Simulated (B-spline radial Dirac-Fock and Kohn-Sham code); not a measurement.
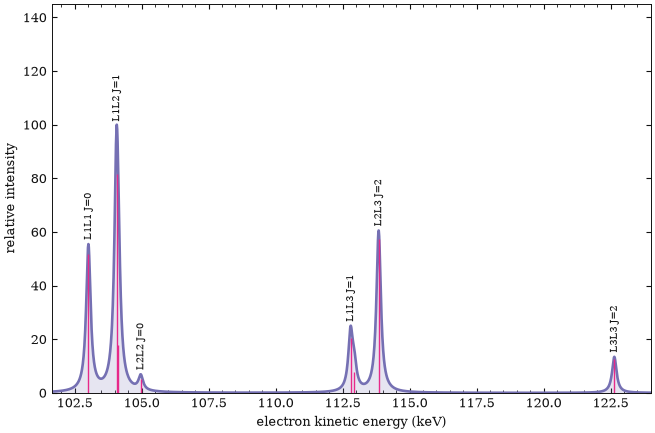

The Auger multiplet of a K hole with both final holes in L123, lines labelled by the leading pair of holes and J, broadened by 200 eV full width. Kinetic energies count from the vacuum level; very weak lines are left out. Lines are named by their largest jj component, which in light atoms can differ from the customary names. Species: Hs³⁺ in the configuration [Rn] 5f14 6d4 7s1. Computed with a B-spline radial atomic code: Dirac–Fock ΔSCF energies in intermediate coupling of the two holes, Coulomb rates, valence shells as spectators. The Auger rates hold no Breit term, so K-L1L2 is up to 30 % low in heavy atoms.

> Which of the lines shown has the highest kinetic energy, and why?

K-L3L3 J=2 at 122.6 keV: its two-hole final state is the least tightly bound of those shown, so the most energy is left to the electron.

> Which line is strongest?

K-L1L2 J=1 at 104.1 keV, 32 % of the multiplet.

> How wide is the K level from this decay?

1.77 eV from this multiplet.
